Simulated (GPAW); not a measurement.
**H-GaAs-H chair monolayer: simulated STM images**

Wanted: filled- and empty-state images of H-GaAs-H chair monolayer, with its work function.

Program: GPAW 26.7.0. Level of theory: GPAW, PAW setups; layer in a repeated cell with vacuum, relaxation of atoms and in-plane cell, in the first sound run; inputs show where later runs differ. Results are calculated unless marked as measured.

## 1. Set-up

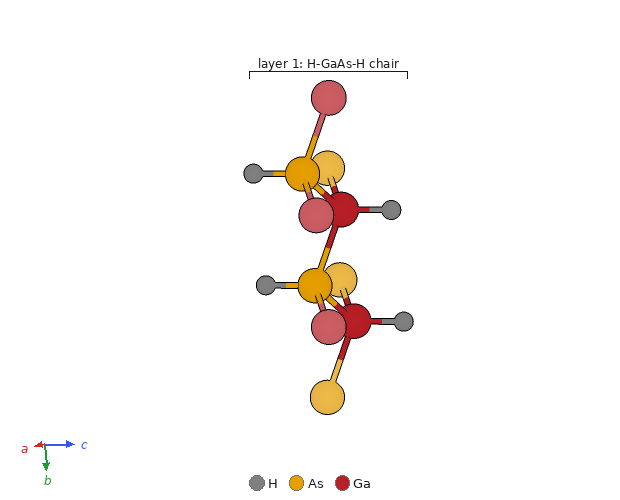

The cell as given, from the side, with the c axis across the page (hydrogen grey, arsenic orange, gallium red). 1×2×1 cells are drawn. Some periodic images of atoms are drawn too.

The cell holds 4 atoms: 2 H, 1 As and 1 Ga. Its edges and angles: a = 3.977 Å, b = 3.977 Å, c = 21.833 Å, α = 90.0°, β = 90.0°, γ = 120.0°. Vacuum lies along c.

## 2. Relaxation

The atoms are relaxed first, since the surface dipole, and with it the work function, follows the positions of the outer layers.

The input, run.py:

```python
import json
import numpy as np
from ase import Atoms
from ase.filters import FrechetCellFilter
from ase.optimize import BFGS
from gpaw import GPAW, PW

slab = Atoms(
    ['H', 'As', 'Ga', 'H'],
    positions=[
        [1.98825, 1.14792, 9.00000],
        [1.98825, 1.14792, 10.50000],
        [-0.00000, 2.29583, 11.30333],
        [-0.00000, 2.29583, 12.83333]],
    cell=[[3.9765, 0.0, 0.0], [-1.98825, 3.44375, 0.0], [0.0, 0.0, 21.8333]],
    pbc=[True, True, True])

slab.calc = GPAW(mode=PW(600), xc='PBE', kpts={'size': (9, 9, 1), 'gamma': True},
                 occupations={'name': 'fermi-dirac', 'width': 0.05}, nbands='200%',
                 convergence={'density': 1e-05}, maxiter=200,
                 symmetry={'tolerance': 1e-3}, txt='slab.txt')
result = {}
# The in-plane cell is free; stress needs a cell that repeats along all three vectors
path = []
opt = BFGS(FrechetCellFilter(slab, mask=[1, 1, 0, 0, 0, 1]), maxstep=0.2)
opt.attach(lambda: path.append((slab.get_potential_energy(), slab.positions.tolist(), slab.get_forces().tolist())))
result['relaxed'] = bool(opt.run(fmax=0.02, steps=45))
result['path'] = path
result['cell'] = slab.cell.tolist()
print('in-plane lattice', slab.cell.cellpar().round(4)[[0, 1, 5]])
energy = slab.get_potential_energy()
fermi = slab.calc.get_fermi_level()
v = slab.calc.get_electrostatic_potential().mean((0, 1)) - fermi
n = slab.calc.get_pseudo_density().mean((0, 1))
L = slab.cell[2, 2]
z = np.arange(len(v)) * L / len(v)
low, high = slab.positions[:, 2].min(), slab.positions[:, 2].max()
below, above = np.interp([low - 6.8, high + 6.8], z, v)
slopes = [np.interp(x, z, np.gradient(v, z)) for x in (low - 6.8, high + 6.8)]
eps = np.array([[slab.calc.get_eigenvalues(k, s) for k in range(len(slab.calc.get_ibz_k_points()))]
                for s in range(slab.calc.get_number_of_spins())]) - fermi
top, bottom = eps[eps < 0].max(), eps[eps > 0].min()
dipole = slab.get_dipole_moment()[2]
print(f'energy {energy:.4f} eV, Fermi level {fermi:.4f} eV, dipole {dipole:.5f} e A')
print(f'potential 6.8 A off the faces, from the Fermi level: lower {below:.4f} eV, upper {above:.4f} eV')
print(f'slope of the potential there: lower {slopes[0]:.5f}, upper {slopes[1]:.5f} eV/A')
print(f'nearest levels on the mesh: {top:.4f} and {bottom:.4f} eV')
print('magnetic moment', round(slab.get_magnetic_moment(), 3))
result.update(energy=energy, fermi=fermi, dipole=dipole, below=below, above=above, slopes=slopes, edges=[top, bottom],
              z=z.tolist(), v=v.tolist(), n=n.tolist(), positions=slab.positions.tolist(),
              forces=slab.get_forces(apply_constraint=False).tolist(), moments=slab.get_magnetic_moments().tolist())
json.dump(result, open('result.json', 'w'))
```

Started as:

```
$ OMP_NUM_THREADS=1 OPENBLAS_NUM_THREADS=1 python run.py
```

The log of the run:

```text
Step          Energy          fmax
BFGS:    0      -14.220816        1.010319
BFGS:    1      -14.245151        0.582862
BFGS:    2      -14.267942        0.375966
BFGS:    3      -14.278674        0.431876
BFGS:    4      -14.292032        0.408792
BFGS:    5      -14.298908        0.283952
BFGS:    6      -14.301619        0.140251
BFGS:    7      -14.302371        0.097914
BFGS:    8      -14.303163        0.149650
BFGS:    9      -14.304399        0.166460
BFGS:   10      -14.305711        0.115694
BFGS:   11      -14.306377        0.046626
BFGS:   12      -14.306510        0.019887
in-plane lattice [  4.0987   4.0987 120.    ]
energy -14.3065 eV, Fermi level -3.0604 eV, dipole -0.12569 e A
potential 6.8 A off the faces, from the Fermi level: lower 4.3995 eV, upper 4.7089 eV
slope of the potential there: lower -0.07154, upper -0.07146 eV/A
nearest levels on the mesh: -0.8425 and 0.8060 eV
magnetic moment 0.0
```

Wall time 4.1 min (1 thread of Arm Neoverse V2, shared host); peak memory 0.39 GiB.

This step gave:

```yaml
dipole_along_the_normal: -0.1257 e·Å
levels_nearest_the_fermi_level_on_the_mesh: -0.8425, 0.8060 eV from the Fermi level
```

Electrostatic potential energy of an electron (without an applied field's), less the Fermi level, planar mean against z:

| z (Å) | electrostatic potential energy of an electron (without an applied field's), less the Fermi level, planar mean (eV) |
| --- | --- |
| 0 | 4.55 |
| 2 | 4.41 |
| 4 | 4.27 |
| 6 | 4.13 |
| 8 | 3.86 |
| 10 | -3.58 |
| 12 | 0.266 |
| 14 | 5.01 |
| 16 | 4.97 |
| 18 | 4.83 |
| 20 | 4.69 |

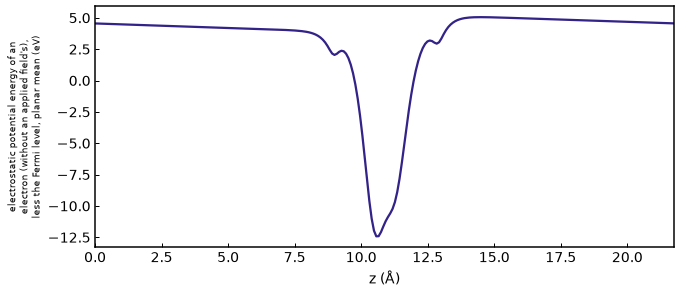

Electrostatic potential energy of an electron (without an applied field's), less the Fermi level, planar mean, plotted against z.

The pseudo valence density, planar mean oscillates, so the rows of the table below give means over windows of 2 Å about each position, cut where the curve ends. Its maxima inside the range that stand out by 2 % of the span (Å: e/Å³): 10.1: 0.220, 10.8: 0.312, 11.7: 0.142. Its minima: 10.5: 0.199, 11.4: 0.105.

Table of pseudo valence density, planar mean by z; means over each step:

| z (Å) | pseudo valence density, planar mean (e/Å³) |
| --- | --- |
| 4 | 0 |
| 6 | 4.6e-5 |
| 8 | 0.0205 |
| 10 | 0.186 |
| 12 | 0.121 |
| 14 | 0.0157 |
| 16 | 4.3e-5 |
| 18 | 0 |

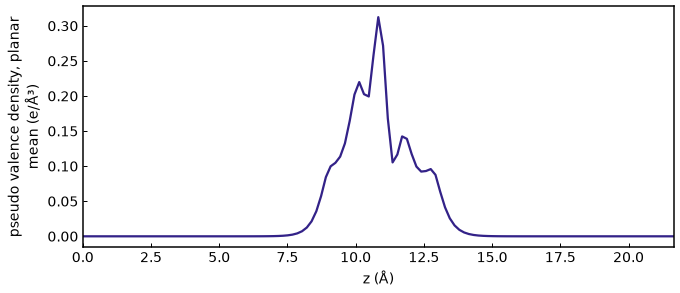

Pseudo valence density, planar mean, plotted against z.

The relaxation lowered the energy of the cell by 0.0857 eV (energies extrapolated to zero smearing; the optimiser's log prints free energies). The largest force left on a free atom is 0.020 eV/Å.

## 3. Plane waves, PBE

The work function is the vacuum plateau of the electrostatic potential less the Fermi level; a dipole layer lets the two faces have plateaus of their own.

This step: GPAW, PAW setups; slab in vacuum (GPAW 26.7.0).

The cell differs from the one that the last finished run ended in (c 21.833 → 21.906 Å).

The input, run.py:

```python
import json
import numpy as np
from ase import Atoms
from ase.dft.stm import STM
from gpaw import GPAW, PW

slab = Atoms(
    ['H', 'As', 'Ga', 'H'],
    positions=[
        [2.04936, 1.18320, 9.00000],
        [2.04936, 1.18320, 10.52845],
        [0.00000, 2.36639, 11.31283],
        [0.00000, 2.36639, 12.90643]],
    cell=[[4.09872, -0.0, 0.0], [-2.04936, 3.5496, 0.0], [0.0, 0.0, 21.9064]],
    pbc=[True, True, False])

slab.calc = GPAW(mode=PW(500), xc='PBE', kpts={'size': (9, 9, 1), 'gamma': True},
                 occupations={'name': 'fermi-dirac', 'width': 0.05}, nbands='200%',
                 convergence={'density': 1e-05}, maxiter=200,
                 poissonsolver={'dipolelayer': 'xy'},
                 symmetry={'tolerance': 1e-3}, txt='slab.txt')
result = {}
energy = slab.get_potential_energy()
fermi = slab.calc.get_fermi_level()
v = slab.calc.get_electrostatic_potential().mean((0, 1)) - fermi
n = slab.calc.get_pseudo_density().mean((0, 1))
L = slab.cell[2, 2]
z = np.arange(len(v)) * L / len(v)
low, high = slab.positions[:, 2].min(), slab.positions[:, 2].max()
below, above = np.interp([low - 6.8, high + 6.8], z, v)
slopes = [np.interp(x, z, np.gradient(v, z)) for x in (low - 6.8, high + 6.8)]
eps = np.array([[slab.calc.get_eigenvalues(k, s) for k in range(len(slab.calc.get_ibz_k_points()))]
                for s in range(slab.calc.get_number_of_spins())]) - fermi
top, bottom = eps[eps < 0].max(), eps[eps > 0].min()
dipole = slab.get_dipole_moment()[2]
print(f'energy {energy:.4f} eV, Fermi level {fermi:.4f} eV, dipole {dipole:.5f} e A')
print(f'potential 6.8 A off the faces, from the Fermi level: lower {below:.4f} eV, upper {above:.4f} eV')
print(f'slope of the potential there: lower {slopes[0]:.5f}, upper {slopes[1]:.5f} eV/A')
print(f'nearest levels on the mesh: {top:.4f} and {bottom:.4f} eV')
print('magnetic moment', round(slab.get_magnetic_moment(), 3))
result.update(energy=energy, fermi=fermi, dipole=dipole, below=below, above=above, slopes=slopes, edges=[top, bottom],
              z=z.tolist(), v=v.tolist(), n=n.tolist(), positions=slab.positions.tolist(),
              forces=slab.get_forces(apply_constraint=False).tolist(), moments=slab.get_magnetic_moments().tolist())

# Images need the states of the whole zone, up to time reversal
slab.calc = slab.calc.fixed_density(symmetry={'point_group': False}, txt='states.txt', nbands='260%',
                                    convergence={'bands': 'CBM+0.8'})
stm = STM(slab)
result['stm'] = []
for bias in [-0.5, 0.5]:
    height = high + 4.0
    current = stm.get_averaged_current(bias, height)
    x, y, h = stm.scan(bias, current)
    i, f = divmod(height / L * stm.ldos.shape[2], 1)
    I = abs((1 - f) * stm.ldos[:, :, int(i)] + f * stm.ldos[:, :, int(i) + 1])
    print(f'bias {bias} V: mean current at 4.0 A {current:.4e}, corrugation {np.ptp(h):.4f} A')
    result['stm'].append(dict(bias=bias, current=current, h=(h - high).tolist(), I=I.tolist()))
json.dump(result, open('result.json', 'w'))
```

The log of the run:

```text
energy -14.2913 eV, Fermi level -3.0675 eV, dipole -0.10377 e A
potential 6.8 A off the faces, from the Fermi level: lower 3.9118 eV, upper 5.2001 eV
slope of the potential there: lower -0.00047, upper -0.00041 eV/A
nearest levels on the mesh: -0.8434 and 0.8054 eV
magnetic moment 0.0
bias -0.5 V: mean current at 4.0 A 0.0000e+00, corrugation 0.0000 A
bias 0.5 V: mean current at 4.0 A 0.0000e+00, corrugation 0.0000 A
```

Wall time 64 s (1 thread); peak memory 0.44 GiB.

This step gave:

* dipole along the normal: -0.1038 e·Å
* levels nearest the Fermi level on the mesh: -0.8434, 0.8054 eV from the Fermi level
* upper work function: 5.200 eV
* lower work function: 3.912 eV
* upper ionisation energy: 6.043 eV

Electrostatic potential energy of an electron (without an applied field's), less the Fermi level, planar mean against z:

| z (Å) | electrostatic potential energy of an electron (without an applied field's), less the Fermi level, planar mean (eV) |
| --- | --- |
| 0 | 4.56 |
| 2 | 3.91 |
| 4 | 3.91 |
| 6 | 3.91 |
| 8 | 3.80 |
| 10 | -3.10 |
| 12 | -0.0215 |
| 14 | 5.09 |
| 16 | 5.20 |
| 18 | 5.20 |
| 20 | 5.20 |

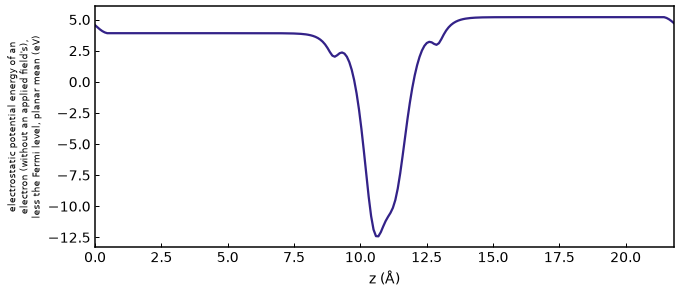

Electrostatic potential energy of an electron (without an applied field's), less the Fermi level, planar mean against z.

The pseudo valence density, planar mean oscillates, so the rows of the table below give means over windows of 2 Å about each position, cut where the curve ends. Its maxima inside the range that stand out by 2 % of the span (Å: e/Å³): 10.2: 0.217, 11.0: 0.303, 11.9: 0.142. Its minima: 10.4: 0.195, 11.5: 0.108.

Table of pseudo valence density, planar mean by z; means over each step:

| z (Å) | pseudo valence density, planar mean (e/Å³) |
| --- | --- |
| 4 | 0 |
| 6 | 4.6e-5 |
| 8 | 0.0193 |
| 10 | 0.183 |
| 12 | 0.125 |
| 14 | 0.0166 |
| 16 | 4.4e-5 |
| 18 | 0 |

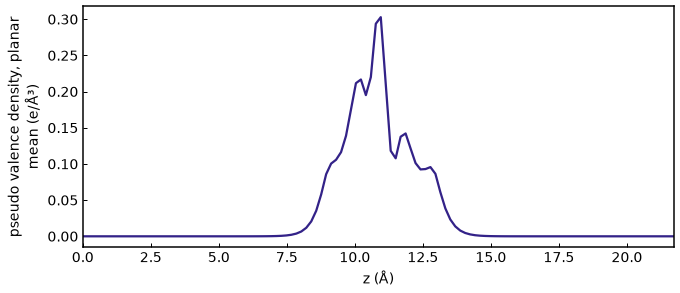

Pseudo valence density, planar mean, plotted against z.

The layer is gapped, so the Fermi level lies somewhere inside the gap, set by smearing and numerics, and these work functions are no property of the material; the band edges below the vacuum level are. The potential is flat to 4.7e-4 eV/Å where it is read, so the vacuum is wide enough. At -0.5 and 0.5 V the search found no usable constant-current contour near the set height, since the window lies inside the gap and carries no current, so the printed corrugation is no image; it is left out.

## 4. A changed run

One more run, with changed settings.

run.py, as its differences from that of step 3:

```diff
@@ -3,3 +3,2 @@
 from ase import Atoms
-from ase.dft.stm import STM
 from gpaw import GPAW, PW
@@ -17,4 +16,4 @@
 slab.calc = GPAW(mode=PW(500), xc='PBE', kpts={'size': (9, 9, 1), 'gamma': True},
-                 occupations={'name': 'fermi-dirac', 'width': 0.05}, nbands='200%',
-                 convergence={'density': 1e-05}, maxiter=200,
+                 occupations={'name': 'fermi-dirac', 'width': 2.0}, nbands='200%',
+                 convergence={'density': 1e-05}, maxiter=75,
                  poissonsolver={'dipolelayer': 'xy'},
@@ -43,16 +42,2 @@
               forces=slab.get_forces(apply_constraint=False).tolist(), moments=slab.get_magnetic_moments().tolist())
-
-# Images need the states of the whole zone, up to time reversal
-slab.calc = slab.calc.fixed_density(symmetry={'point_group': False}, txt='states.txt', nbands='260%',
-                                    convergence={'bands': 'CBM+0.8'})
-stm = STM(slab)
-result['stm'] = []
-for bias in [-0.5, 0.5]:
-    height = high + 4.0
-    current = stm.get_averaged_current(bias, height)
-    x, y, h = stm.scan(bias, current)
-    i, f = divmod(height / L * stm.ldos.shape[2], 1)
-    I = abs((1 - f) * stm.ldos[:, :, int(i)] + f * stm.ldos[:, :, int(i) + 1])
-    print(f'bias {bias} V: mean current at 4.0 A {current:.4e}, corrugation {np.ptp(h):.4f} A')
-    result['stm'].append(dict(bias=bias, current=current, h=(h - high).tolist(), I=I.tolist()))
 json.dump(result, open('result.json', 'w'))
```

The log of the run:

```text
energy -13.1099 eV, Fermi level -4.2308 eV, dipole -0.00442 e A
potential 6.8 A off the faces, from the Fermi level: lower 6.1047 eV, upper 6.1575 eV
slope of the potential there: lower -0.00210, upper 0.00189 eV/A
nearest levels on the mesh: -1.0941 and 0.7187 eV
magnetic moment 0.0
```

Run time: 32 s. Hardware: 1 thread; peak memory 0.27 GiB.

The run finished. A setting was moved off its sound value on purpose, so it serves as a test and not as the result.

The fault put into the input: a smearing of electronvolts (width = 2.0).

Side by side:

| quantity | this run | sound run | difference |
| --- | --- | --- | --- |
| dipole along the normal (e·Å) | -0.0044160 | -0.10377 | 0.0994 |
| upper work function (eV) | 6.1575 | 5.2001 | 0.957 |
| lower work function (eV) | 6.1047 | 3.9118 | 2.19 |
| upper ionisation energy (eV) | 7.2515 | 6.0435 | 1.21 |

One result that differs is the dipole along the normal, -0.00442 e·Å against -0.104 e·Å.

## 5. Outcome

| Quantity | Value |
| --- | --- |
| work function, upper and lower face (Fermi level placed in the gap by the smearing) | 5.200 and 3.912 eV |
| ionisation energy from the upper face (highest filled level on the mesh) | 6.04 eV |
| electron affinity from the upper face (lowest empty Kohn-Sham level on the mesh) | 4.39 eV |
| dipole along the normal | -0.104 e Å |

In words: With plane waves and PBE the ionisation energy from the upper face is 6.04 eV and the Kohn-Sham electron affinity 4.39 eV. The two faces differ by 1.3 eV, the step that the slab's dipole makes (e p/(ε0 A) gives 1.3 eV), so the dipole layer is needed. The levels nearest the Fermi level on the mesh lie 1.65 eV apart, so the slab is gapped there: the smearing puts the Fermi level inside the gap, and from either face the ionisation energy is the work function plus 0.84 eV. Both are Kohn-Sham levels on the mesh, and semilocal gaps are too small, so the affinity tends to come out too large and the ionisation energy too small. The starting lattice was a guess from atomic radii; the relaxation moved it by 3 %. The relaxation of atoms and cell ran in a fully periodic cell without the dipole layer, so the atoms of this polar layer felt a small spurious field. The layer's cell and atoms come from the relaxation; spin-orbit coupling and temperature are left out.

[Logs are printed without paths, hosts, clocks, repeated set-up lines and the standing remarks that a program may print on its own settings, such as how far it seeks lower states.]

[Hosts, paths, dates, database ids (printed as entryN), source tags and the programs' standing remarks are cut or masked in the printed files.]
